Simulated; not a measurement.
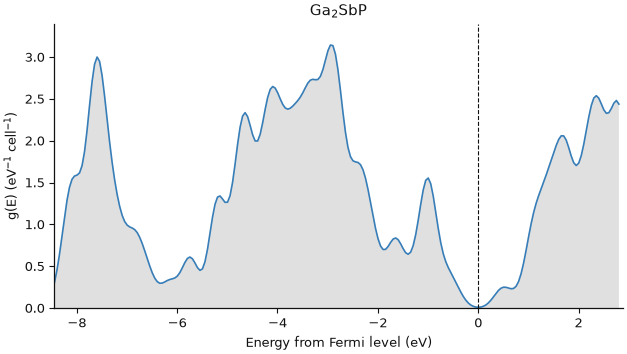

Density of states. Energies are counted from the Fermi level, put mid-gap where there is a gap. The curve is built from the levels of the k mesh with Gaussians 0.4 eV wide, which also blur the band edges.

Calculation on Ga2SbP, space group P-4m2 (No. 115), 4 atoms in the cell, epitaxial (xy) strain −2.1%.

Computed with an electronic-structure code: DFT, HSE06, plane waves, PAW, no spin polarisation, 4×4×4 k mesh, 420 eV cutoff.

> Is there a gap at the Fermi level, and how wide?

There is a gap; over the k points computed it is 0.89 eV (direct among those points).

Spin-orbit coupling is left out, which matters for Sb.

Cost: the HSE06 single point behind this (4 atoms in its input) took 51 s on 4 threads (processor not recorded). The program was a development build.
